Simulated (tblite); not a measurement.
C$_{5}$H$_{7}$Cl$_{3}$Si: geometry relaxation (part 1 of 4)

The run: geometry relaxation of C$_{5}$H$_{7}$Cl$_{3}$Si. Method and program: GFN2-xTB geometry optimisation, gas phase (tblite 0.8.0).

It belongs to a series of runs on one base structure; here: H on C replaced by CCl3.

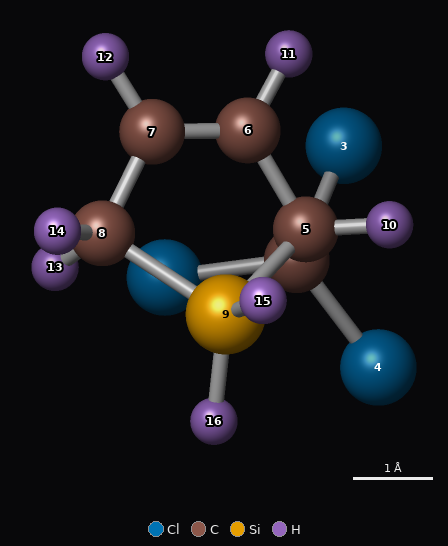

**Figure 1.** The structure as given in the input (ball-and-stick view, seen at a tilt; atoms are numbered from 1 in the order of the input).

Key numbers

```tsv
quantity	value
outcome	converged
total energy	−806.3566 eV
hardware	1 CPU thread, shared host
wall time	0.92 s
peak memory	0.18 GiB
```

The input
```
{"job": {"kind": "relax", "xc": "GFN2-xTB", "basis": "xTB"}, "charge": 0, "multiplicity": 1}
Cl    -1.092800    -1.373700    -1.498200
C     -1.788700    -0.226700    -0.335700
Cl    -2.613800    -1.246600     0.892600
Cl    -3.003800     0.820800    -1.072100
C     -0.753500     0.533500     0.469100
C      0.043100    -0.465700     1.183600
C      1.168400    -0.855800     0.700100
C      1.640600    -0.291900    -0.573300
Si     0.598900     1.282200    -0.581900
H     -1.237500     1.280800     1.129100
H     -0.348900    -0.871400     2.162600
H      1.803300    -1.625100     1.230300
H      1.395600    -0.889500    -1.458600
H      2.722100    -0.019500    -0.549500
H      1.286900     2.294700     0.191500
H      0.172600     1.662800    -1.901100
```

The first line tells a small driver script what to run in tblite; the rest is the geometry in Å.

Run as:
```bash
OMP_NUM_THREADS=1 python <driver script> task.json out
```

The program's output
```
step      E/eV     max force
  0    -805.74252    3.822
  1    -805.92843    2.944
  2    -806.03439    0.705
  3    -806.09325    0.801
  4    -806.16450    0.957
  5    -806.18718    0.361
  6    -806.19853    0.265
  7    -806.21128    0.466
  8    -806.22234    0.507
  9    -806.23257    0.292
 10    -806.24138    0.219
 11    -806.24857    0.287
 12    -806.25422    0.251
 13    -806.25924    0.182
 14    -806.26499    0.202
 15    -806.27176    0.293
 16    -806.27817    0.319
 17    -806.28350    0.196
 18    -806.28839    0.188
 19    -806.29311    0.192
 20    -806.29770    0.258
 21    -806.30247    0.216
 22    -806.30777    0.231
 23    -806.31363    0.258
 24    -806.31908    0.212
 25    -806.32290    0.182
 26    -806.32562    0.124
 27    -806.32846    0.150
 28    -806.33127    0.170
 29    -806.33326    0.136
 30    -806.33441    0.083
 31    -806.33530    0.082
 32    -806.33630    0.103
 33    -806.33755    0.110
 34    -806.33885    0.102
 35    -806.34004    0.079
 36    -806.34117    0.094
 37    -806.34234    0.114
 38    -806.34361    0.110
 39    -806.34493    0.100
 40    -806.34629    0.085
 41    -806.34762    0.116
 42    -806.34878    0.102
 43    -806.34971    0.079
 44    -806.35040    0.069
 45    -806.35097    0.067
 46    -806.35150    0.061
 47    -806.35202    0.062
 48    -806.35260    0.076
 49    -806.35319    0.074
 50    -806.35368    0.064
 51    -806.35400    0.039
 52    -806.35426    0.047
 53    -806.35458    0.070
 54    -806.35497    0.078
 55    -806.35530    0.061
 56    -806.35550    0.028
 57    -806.35558    0.020
 58    -806.35565    0.028
 59    -806.35575    0.040
 60    -806.35592    0.042
 61    -806.35607    0.025
 62    -806.35615    0.020
 63    -806.35620    0.019
 64    -806.35624    0.019
 65    -806.35630    0.018
 66    -806.35638    0.021
 67    -806.35646    0.019
 68    -806.35651    0.014
 69    -806.35654    0.010
 70    -806.35655    0.010
```

Trajectory as extended XYZ (Å, eV, eV/Å), 50 of the 71 frames kept, from step=0 to step=70
```
16
Properties=species:S:1:pos:R:3:forces:R:3 step=0 energy=-805.74252
Cl   -1.0928   -1.3737   -1.4982   -0.3070   0.4010  -0.1120
C    -1.7887   -0.2267   -0.3357   -0.1540  -0.0460   0.9700
Cl   -2.6138   -1.2466    0.8926   -0.7780  -0.3310  -0.0710
Cl   -3.0038    0.8208   -1.0721    0.1580  -0.0360  -0.2180
C    -0.7535    0.5335    0.4691   -0.8070   0.7840  -0.5890
C     0.0431   -0.4657    1.1836   -1.7920  -0.4670   3.3430
C     1.1684   -0.8558    0.7001    2.8700  -2.3370   0.2140
C     1.6406   -0.2919   -0.5733    0.8880   0.9900  -0.6500
Si    0.5989    1.2822   -0.5819    0.4540   0.6350  -0.8940
H    -1.2375    1.2808    1.1291   -0.0440  -0.6390  -0.2690
H    -0.3489   -0.8714    2.1626    0.4740   0.4720  -1.1140
H     1.8033   -1.6251    1.2303   -0.7300   0.8210  -0.6540
H     1.3956   -0.8895   -1.4586    0.5660  -0.1410   0.4070
H     2.7221   -0.0195   -0.5495   -0.6390  -0.6750  -0.1280
H     1.2869    2.2947    0.1915    0.0280   0.3180   0.1490
H     0.1726    1.6628   -1.9011   -0.1870   0.2520  -0.3830
16
Properties=species:S:1:pos:R:3:forces:R:3 step=1 energy=-805.92843
Cl   -1.0972   -1.3680   -1.4997   -0.2860   0.4030  -0.0360
C    -1.7909   -0.2273   -0.3218   -0.2750  -0.0850   0.6220
Cl   -2.6249   -1.2513    0.8916   -0.7190  -0.2940  -0.0610
Cl   -3.0015    0.8203   -1.0752    0.1180  -0.0420  -0.1940
C    -0.7651    0.5447    0.4607    0.1920  -0.1430  -0.0300
C     0.0175   -0.4724    1.2313    2.7120  -0.5280  -1.0160
C     1.2094   -0.8892    0.7031   -2.3260   0.8150   0.7760
C     1.6532   -0.2778   -0.5826    0.0710   0.2650   0.0990
Si    0.6054    1.2912   -0.5947    0.2550   0.3190  -0.3930
H    -1.2381    1.2717    1.1252   -0.2470  -0.2430  -0.1060
H    -0.3421   -0.8647    2.1467   -0.2390  -0.1780   0.5550
H     1.7929   -1.6134    1.2210    0.3420  -0.3660   0.0790
H     1.4037   -0.8915   -1.4528    0.5260  -0.1040   0.2750
H     2.7129   -0.0292   -0.5514    0.0680  -0.4120  -0.1840
H     1.2873    2.2993    0.1937    0.0090   0.3050   0.1060
H     0.1699    1.6664   -1.9066   -0.2010   0.2870  -0.4920
16
Properties=species:S:1:pos:R:3:forces:R:3 step=3 energy=-806.09325
Cl   -1.1082   -1.3529   -1.5011   -0.2510   0.3070   0.0070
C    -1.7998   -0.2307   -0.2985   -0.1210  -0.1100   0.2850
Cl   -2.6520   -1.2622    0.8895   -0.5530  -0.1850  -0.0350
Cl   -2.9968    0.8188   -1.0820    0.1200  -0.0220  -0.0710
C    -0.7572    0.5400    0.4586    0.2650  -0.1470   0.1250
C     0.0548   -0.4774    1.2310   -0.5410   0.3580   0.3750
C     1.1878   -0.8862    0.7117    0.7070  -0.1970  -0.3210
C     1.6542   -0.2676   -0.5783   -0.0360   0.0100   0.1770
Si    0.6140    1.3042   -0.6110    0.0000   0.2120  -0.2300
H    -1.2459    1.2609    1.1216   -0.0790  -0.2370  -0.0640
H    -0.3448   -0.8664    2.1542    0.0430   0.0140   0.0240
H     1.7977   -1.6185    1.2182    0.0830  -0.0800  -0.1250
H     1.4233   -0.8957   -1.4416    0.3700  -0.1000   0.2240
H     2.7154   -0.0453   -0.5568    0.1750  -0.2920  -0.0400
H     1.2874    2.3107    0.1974   -0.0440   0.2300   0.0170
H     0.1625    1.6772   -1.9244   -0.1390   0.2380  -0.3490
16
Properties=species:S:1:pos:R:3:forces:R:3 step=4 energy=-806.16450
Cl   -1.1248   -1.3313   -1.5019   -0.1750   0.1430   0.0350
C    -1.8108   -0.2367   -0.2708    0.0450  -0.0870  -0.0850
Cl   -2.6906   -1.2766    0.8867   -0.3420  -0.0400  -0.0330
Cl   -2.9893    0.8168   -1.0897    0.1050   0.0230   0.0780
C    -0.7433    0.5321    0.4605   -0.0690   0.0320   0.1360
C     0.0699   -0.4712    1.2420   -0.8220   0.2450   0.4240
C     1.1907   -0.8898    0.7098    0.8510  -0.2020  -0.1710
C     1.6543   -0.2588   -0.5698    0.1750  -0.0820  -0.0150
Si    0.6211    1.3211   -0.6312   -0.1880   0.0180  -0.0260
H    -1.2546    1.2449    1.1166    0.0650  -0.1300  -0.0050
H    -0.3457   -0.8674    2.1610    0.1360   0.0670  -0.1010
H     1.8041   -1.6250    1.2121    0.0540  -0.0360  -0.1670
H     1.4505   -0.9021   -1.4257    0.1590  -0.1060   0.0970
H     2.7224   -0.0672   -0.5624    0.1710  -0.1300   0.0790
H     1.2861    2.3270    0.2010   -0.1140   0.1230  -0.1100
H     0.1523    1.6931   -1.9494   -0.0510   0.1620  -0.1350
16
Properties=species:S:1:pos:R:3:forces:R:3 step=6 energy=-806.19853
Cl   -1.1421   -1.3127   -1.5014   -0.0480  -0.0410  -0.0060
C    -1.8160   -0.2436   -0.2573    0.0350  -0.0050  -0.1660
Cl   -2.7296   -1.2867    0.8830   -0.1500   0.0690  -0.0630
Cl   -2.9804    0.8175   -1.0906    0.0420   0.1000   0.1320
C    -0.7394    0.5276    0.4654   -0.1460  -0.0250   0.0040
C     0.0714   -0.4655    1.2530    0.0420  -0.0950  -0.0940
C     1.2031   -0.8902    0.7117    0.0170   0.1470   0.1500
C     1.6626   -0.2553   -0.5657    0.1460  -0.0280  -0.0210
Si    0.6182    1.3306   -0.6447   -0.1490  -0.1620   0.0490
H    -1.2584    1.2316    1.1150    0.0310   0.0560   0.1200
H    -0.3422   -0.8665    2.1652    0.0790   0.0190   0.0110
H     1.8127   -1.6328    1.2024    0.0750  -0.0440  -0.1010
H     1.4739   -0.9115   -1.4126    0.0240  -0.1140  -0.0050
H     2.7348   -0.0858   -0.5624    0.1590   0.0130   0.1230
H     1.2796    2.3423    0.1974   -0.1730   0.0290  -0.1980
H     0.1441    1.7100   -1.9699    0.0170   0.0790   0.0640
16
Properties=species:S:1:pos:R:3:forces:R:3 step=7 energy=-806.21128
Cl   -1.1503   -1.3072   -1.5011    0.0230  -0.1190  -0.0550
C    -1.8163   -0.2464   -0.2590   -0.0550   0.0460  -0.0520
Cl   -2.7490   -1.2879    0.8796   -0.0680   0.0960  -0.0850
Cl   -2.9755    0.8210   -1.0862   -0.0050   0.1470   0.0980
C    -0.7430    0.5251    0.4679   -0.0720  -0.0700  -0.0380
C     0.0701   -0.4654    1.2546    0.3600  -0.1800  -0.2350
C     1.2108   -0.8856    0.7166   -0.2460   0.1950   0.1460
C     1.6706   -0.2556   -0.5648    0.0670   0.0150   0.0130
Si    0.6113    1.3283   -0.6474   -0.0380  -0.1770   0.0050
H    -1.2583    1.2286    1.1185   -0.0050   0.0750   0.1280
H    -0.3379   -0.8654    2.1668    0.0330  -0.0170   0.0700
H     1.8185   -1.6374    1.1952    0.0600  -0.0140  -0.0440
H     1.4831   -0.9188   -1.4082    0.0180  -0.0810   0.0190
H     2.7453   -0.0921   -0.5579    0.0900   0.0570   0.1050
H     1.2712    2.3489    0.1892   -0.1890  -0.0070  -0.2070
H     0.1417    1.7190   -1.9752    0.0290   0.0330   0.1330
16
Properties=species:S:1:pos:R:3:forces:R:3 step=9 energy=-806.23257
Cl   -1.1618   -1.3065   -1.5043    0.0630  -0.1300  -0.0710
C    -1.8205   -0.2481   -0.2654   -0.1680   0.0770   0.1480
Cl   -2.7838   -1.2832    0.8684    0.0330   0.0930  -0.0980
Cl   -2.9682    0.8370   -1.0726   -0.0570   0.1930  -0.0050
C    -0.7525    0.5175    0.4716    0.1000  -0.0760  -0.0070
C     0.0729   -0.4718    1.2509    0.2540  -0.1040  -0.0990
C     1.2241   -0.8731    0.7266   -0.1720  -0.0200  -0.0720
C     1.6879   -0.2568   -0.5627   -0.0490   0.0390   0.0450
Si    0.5973    1.3135   -0.6513    0.1310  -0.0930  -0.0820
H    -1.2569    1.2267    1.1312    0.0100  -0.0440   0.0160
H    -0.3272   -0.8639    2.1707    0.0140  -0.0550   0.0440
H     1.8304   -1.6435    1.1803    0.0150   0.0730   0.0570
H     1.4992   -0.9352   -1.3987    0.0630   0.0070   0.1000
H     2.7671   -0.0977   -0.5435   -0.0780   0.1020   0.0380
H     1.2448    2.3587    0.1620   -0.1650  -0.0220  -0.1480
H     0.1397    1.7352   -1.9746    0.0050  -0.0410   0.1320
16
Properties=species:S:1:pos:R:3:forces:R:3 step=10 energy=-806.24138
Cl   -1.1649   -1.3103   -1.5074    0.0190  -0.0550  -0.0160
C    -1.8261   -0.2468   -0.2657   -0.1270   0.0530   0.1440
Cl   -2.7971   -1.2780    0.8610    0.0430   0.0730  -0.0800
Cl   -2.9667    0.8493   -1.0662   -0.0410   0.1730  -0.0360
C    -0.7550    0.5128    0.4732    0.1330  -0.0510   0.0130
C     0.0769   -0.4769    1.2482   -0.0100  -0.0130   0.0520
C     1.2286   -0.8692    0.7286    0.0090  -0.1570  -0.1530
C     1.6946   -0.2568   -0.5612   -0.0590   0.0150   0.0350
Si    0.5939    1.3039   -0.6544    0.1210  -0.0370  -0.0770
H    -1.2554    1.2251    1.1373    0.0490  -0.1120  -0.0460
H    -0.3216   -0.8643    2.1726    0.0300  -0.0650  -0.0060
H     1.8356   -1.6437    1.1750    0.0120   0.0880   0.0920
H     1.5070   -0.9422   -1.3924    0.0840   0.0290   0.0980
H     2.7745   -0.0968   -0.5357   -0.1190   0.1120   0.0100
H     1.2288    2.3620    0.1458   -0.1200   0.0060  -0.0900
H     0.1393    1.7408   -1.9700   -0.0240  -0.0590   0.0610
16
Properties=species:S:1:pos:R:3:forces:R:3 step=11 energy=-806.24857
Cl   -1.1671   -1.3143   -1.5102   -0.0410   0.0330   0.0490
C    -1.8331   -0.2446   -0.2633   -0.0360   0.0280   0.0700
Cl   -2.8072   -1.2724    0.8533    0.0320   0.0490  -0.0450
Cl   -2.9661    0.8627   -1.0618   -0.0030   0.1310  -0.0400
C    -0.7545    0.5079    0.4746    0.1050  -0.0270   0.0080
C     0.0808   -0.4817    1.2467   -0.1970   0.0410   0.1380
C     1.2315   -0.8689    0.7277    0.1210  -0.2180  -0.1420
C     1.6991   -0.2564   -0.5593   -0.0420  -0.0220   0.0170
Si    0.5934    1.2953   -0.6584    0.0510   0.0060  -0.0410
H    -1.2532    1.2216    1.1414    0.0850  -0.1380  -0.0750
H    -0.3165   -0.8660    2.1741    0.0410  -0.0740  -0.0390
H     1.8401   -1.6423    1.1726    0.0250   0.0710   0.1100
H     1.5151   -0.9473   -1.3854    0.0890   0.0250   0.0510
H     2.7781   -0.0937   -0.5292   -0.1110   0.1180  -0.0040
H     1.2133    2.3648    0.1309   -0.0670   0.0450  -0.0310
H     0.1385    1.7442   -1.9652   -0.0520  -0.0670  -0.0260
16
Properties=species:S:1:pos:R:3:forces:R:3 step=13 energy=-806.25924
Cl   -1.1740   -1.3163   -1.5107   -0.1020   0.1190   0.0920
C    -1.8439   -0.2399   -0.2562    0.1120   0.0170  -0.1120
Cl   -2.8218   -1.2624    0.8405   -0.0130   0.0180   0.0350
Cl   -2.9643    0.8886   -1.0577    0.0810   0.0420   0.0010
C    -0.7488    0.4988    0.4757   -0.0150  -0.0140  -0.0300
C     0.0847   -0.4889    1.2480   -0.1160  -0.0230   0.0390
C     1.2342   -0.8774    0.7231    0.0350  -0.0960   0.0520
C     1.7034   -0.2568   -0.5554   -0.0120  -0.0630  -0.0010
Si    0.5948    1.2843   -0.6667   -0.0940   0.0420   0.0260
H    -1.2457    1.2093    1.1436    0.0900  -0.0490  -0.0230
H    -0.3078   -0.8737    2.1760    0.0130  -0.0890  -0.0190
H     1.8494   -1.6377    1.1760    0.0550  -0.0040   0.1110
H     1.5327   -0.9542   -1.3739    0.0630  -0.0230  -0.0900
H     2.7780   -0.0831   -0.5204   -0.0260   0.1180   0.0090
H     1.1881    2.3729    0.1087    0.0070   0.0860   0.0340
H     0.1335    1.7455   -1.9621   -0.0780  -0.0810  -0.1240
16
Properties=species:S:1:pos:R:3:forces:R:3 step=14 energy=-806.26499
Cl   -1.1808   -1.3136   -1.5083   -0.0930   0.1080   0.0510
C    -1.8472   -0.2368   -0.2545    0.1240   0.0210  -0.1580
Cl   -2.8303   -1.2566    0.8343   -0.0320   0.0140   0.0700
Cl   -2.9611    0.9043   -1.0559    0.1120   0.0060   0.0230
C    -0.7452    0.4931    0.4753   -0.0580  -0.0190  -0.0360
C     0.0852   -0.4937    1.2494    0.0410  -0.1020  -0.0670
C     1.2351   -0.8849    0.7219   -0.0560   0.0250   0.1460
C     1.7048   -0.2585   -0.5529   -0.0090  -0.0510  -0.0060
Si    0.5935    1.2799   -0.6710   -0.1210   0.0450   0.0350
H    -1.2392    1.2006    1.1437    0.0580   0.0360   0.0360
H    -0.3029   -0.8809    2.1768   -0.0230  -0.0880   0.0090
H     1.8562   -1.6354    1.1817    0.0530  -0.0370   0.0980
H     1.5448   -0.9584   -1.3697    0.0450  -0.0360  -0.1400
H     2.7768   -0.0739   -0.5157    0.0080   0.1030   0.0240
H     1.1745    2.3799    0.0978    0.0240   0.0740   0.0400
H     0.1282    1.7437   -1.9643   -0.0740  -0.0990  -0.1270
16
Properties=species:S:1:pos:R:3:forces:R:3 step=16 energy=-806.27817
Cl   -1.2016   -1.3029   -1.5018   -0.0070   0.0020  -0.1330
C    -1.8490   -0.2275   -0.2598    0.0030   0.0280  -0.0440
Cl   -2.8519   -1.2404    0.8237   -0.0480   0.0330   0.0900
Cl   -2.9463    0.9433   -1.0495    0.1250  -0.0280   0.0270
C    -0.7398    0.4781    0.4738   -0.0470  -0.0150   0.0350
C     0.0849   -0.5116    1.2494    0.2070  -0.1830  -0.1590
C     1.2391   -0.9014    0.7255   -0.0680   0.1890   0.1420
C     1.7077   -0.2656   -0.5478   -0.0050   0.0340  -0.0220
Si    0.5837    1.2708   -0.6793   -0.0420   0.0230   0.0000
H    -1.2199    1.1833    1.1476   -0.0230   0.1410   0.1190
H    -0.2927   -0.9033    2.1785   -0.0940  -0.0590   0.0160
H     1.8751   -1.6310    1.2009    0.0030  -0.0450   0.0380
H     1.5762   -0.9701   -1.3678    0.0280   0.0150  -0.0990
H     2.7736   -0.0447   -0.5017   -0.0070   0.0260   0.0410
H     1.1420    2.4001    0.0724    0.0230  -0.0120   0.0130
H     0.1114    1.7321   -1.9755   -0.0470  -0.1490  -0.0640
16
Properties=species:S:1:pos:R:3:forces:R:3 step=17 energy=-806.28350
Cl   -1.2101   -1.2986   -1.5020    0.0270  -0.0380  -0.1900
C    -1.8486   -0.2230   -0.2645   -0.0640   0.0190   0.0690
Cl   -2.8605   -1.2327    0.8222   -0.0410   0.0450   0.0660
Cl   -2.9371    0.9582   -1.0461    0.1000  -0.0190   0.0070
C    -0.7391    0.4722    0.4742   -0.0040  -0.0010   0.0820
C     0.0851   -0.5225    1.2473    0.1140  -0.1200  -0.0900
C     1.2426   -0.9050    0.7295    0.0220   0.1560   0.0440
C     1.7086   -0.2684   -0.5466   -0.0010   0.0730  -0.0190
Si    0.5780    1.2676   -0.6817    0.0140   0.0020  -0.0220
H    -1.2120    1.1799    1.1519   -0.0310   0.1040   0.1030
H    -0.2907   -0.9138    2.1786   -0.0970  -0.0420  -0.0210
H     1.8824   -1.6299    1.2100   -0.0230  -0.0180   0.0010
H     1.5888   -0.9741   -1.3704    0.0280   0.0610  -0.0230
H     2.7717   -0.0313   -0.4950   -0.0240  -0.0100   0.0300
H     1.1300    2.4077    0.0629    0.0130  -0.0510  -0.0060
H     0.1035    1.7228   -1.9816   -0.0340  -0.1620  -0.0290
16
Properties=species:S:1:pos:R:3:forces:R:3 step=19 energy=-806.29311
Cl   -1.2224   -1.2932   -1.5132    0.0130  -0.0080  -0.1080
C    -1.8510   -0.2153   -0.2675   -0.0620  -0.0330   0.1690
Cl   -2.8759   -1.2172    0.8235   -0.0110   0.0560  -0.0080
Cl   -2.9164    0.9808   -1.0405    0.0270   0.0160  -0.0280
C    -0.7383    0.4633    0.4801    0.0470   0.0240   0.0740
C     0.0866   -0.5446    1.2415   -0.1400   0.0930   0.0930
C     1.2531   -0.9038    0.7368    0.1320  -0.0160  -0.1120
C     1.7103   -0.2684   -0.5458    0.0260   0.0890   0.0180
Si    0.5691    1.2626   -0.6864    0.0340  -0.0360  -0.0170
H    -1.2001    1.1794    1.1643    0.0050  -0.0490   0.0220
H    -0.2929   -0.9334    2.1757   -0.0490  -0.0340  -0.1030
H     1.8923   -1.6285    1.2241   -0.0360   0.0480  -0.0760
H     1.6102   -0.9758   -1.3755    0.0140   0.1190   0.1040
H     2.7673   -0.0102   -0.4827    0.0130  -0.0280  -0.0070
H     1.1121    2.4164    0.0476    0.0050  -0.0820  -0.0310
H     0.0886    1.6969   -1.9933   -0.0160  -0.1600   0.0110
16
Properties=species:S:1:pos:R:3:forces:R:3 step=20 energy=-806.29770
Cl   -1.2286   -1.2905   -1.5222   -0.0200   0.0410   0.0000
C    -1.8543   -0.2122   -0.2639   -0.0070  -0.0510   0.1200
Cl   -2.8851   -1.2081    0.8240    0.0010   0.0500  -0.0350
Cl   -2.9049    0.9927   -1.0384   -0.0020   0.0220  -0.0250
C    -0.7367    0.4591    0.4849    0.0290   0.0280   0.0220
C     0.0875   -0.5545    1.2394   -0.1620   0.1610   0.1210
C     1.2592   -0.9020    0.7388    0.0780  -0.0710  -0.1100
C     1.7121   -0.2655   -0.5449    0.0490   0.0670   0.0460
Si    0.5656    1.2592   -0.6897   -0.0010  -0.0420   0.0070
H    -1.1945    1.1781    1.1716    0.0260  -0.1010  -0.0050
H    -0.2957   -0.9444    2.1721   -0.0230  -0.0430  -0.1140
H     1.8967   -1.6270    1.2292   -0.0230   0.0610  -0.1060
H     1.6221   -0.9738   -1.3752   -0.0040   0.1160   0.1190
H     2.7658   -0.0007   -0.4766    0.0600  -0.0120  -0.0190
H     1.1029    2.4188    0.0389    0.0090  -0.0770  -0.0360
H     0.0804    1.6797   -1.9993   -0.0100  -0.1500   0.0150
```

Hardware used: one thread of Arm Neoverse V1. The machine was shared with other jobs.
